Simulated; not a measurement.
Run report: CF₂GaNO (charge −1), single-point calculation

CF₂GaNO, charge −1, multiplicity 2, computed with HF/def2-SVP, UHF.

The geometry is that of the parent species in another charge or spin state. The geometry comes from this level: PBE0-D4/def2-TZVP.

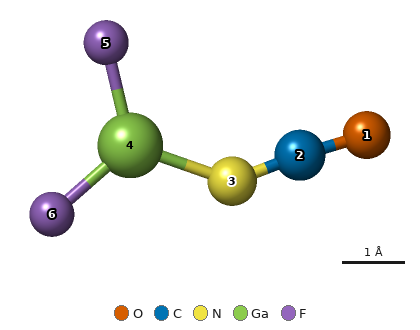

The structure as given in the input (ball-and-stick view, seen at a tilt; atoms are numbered from 1 in the order of the input). Sticks mark near contacts.

Results in brief:

- outcome: converged
- total energy: −2288.855731 hartree
- basis functions: 102
- ⟨S²⟩: 0.753
- SCF solution under orbital rotations: stable
- hardware: 1 thread of Intel Xeon (Granite Rapids), 192 GiB of memory available, shared host
- wall time: 15 s
- peak memory: 0.29 GiB

Input file:
```yaml
basis:
  gaussian:
    orbitals: def2-SVP
crystal:
  periodic: [false, false, false]
  atoms:
    - {symbol: O, position_ang: [2.042300, -1.865700, 0.595600]}
    - {symbol: C, position_ang: [1.075800, -1.226700, 0.539500]}
    - {symbol: N, position_ang: [0.039400, -0.610700, 0.545500]}
    - {symbol: Ga, position_ang: [-0.761800, 0.757700, -0.300000]}
    - {symbol: F, position_ang: [0.001100, 1.638800, -1.578900]}
    - {symbol: F, position_ang: [-2.354700, 1.242600, 0.152100]}
total_charge: -1
magnetization:
  spin_polarized: true
  initial_magnetization: 1
hamiltonian:
  xc: hf
accuracy: medium
```

Command:
```bash
dft run input.yaml --threads 1 --pin off --max-ram 2610MiB --events-out events.jsonl --progress --plain --runs-dir runs
```

What the program printed:
```
Functional definition: HF
  name "HF"
  exchange = exact_x
  correlation = 0
987 factors; integrals over basis functions are off by at most 9.3e-4 eV
mean field evaluation 1: about -62279.9421 eV, gradient 2.6e1 eV
mean field evaluation 2: about -62280.0323 eV, gradient 2.6e1 eV
mean field evaluation 4: about -62282.8260 eV, gradient 2.1e0 eV
mean field evaluation 8: about -62282.8787 eV, gradient 3.2e-1 eV
mean field evaluation 16: about -62282.8811 eV, gradient 9.7e-3 eV
mean field evaluation 32: about -62282.9374 eV, gradient 8.1e-5 eV
mean field evaluation 64: about -62282.9361 eV, gradient 4.6e-2 eV
mean field evaluation 96: about -62282.8177 eV, gradient 6.3e-1 eV
mean field evaluation 128: about -62282.9055 eV, gradient 3.2e-1 eV
mean field evaluation 160: about -62282.9025 eV, gradient 2.2e0 eV
mean field evaluation 192: about -62282.8811 eV, gradient 4.8e-5 eV
mean field -62282.93735924 eV, -2288.8557310609 hartree, gradient 1.9e-5 eV, S^2 0.753463; 4 other end points of the search recorded, 0 dependent functions left out
reference -62282.93735924 eV, -2288.8557310609 hartree; 36, 35 occupied and 66, 67 virtual orbitals, 987 factors
Total energy: -62282.93735924 eV, -2288.8557310609 hartree
```
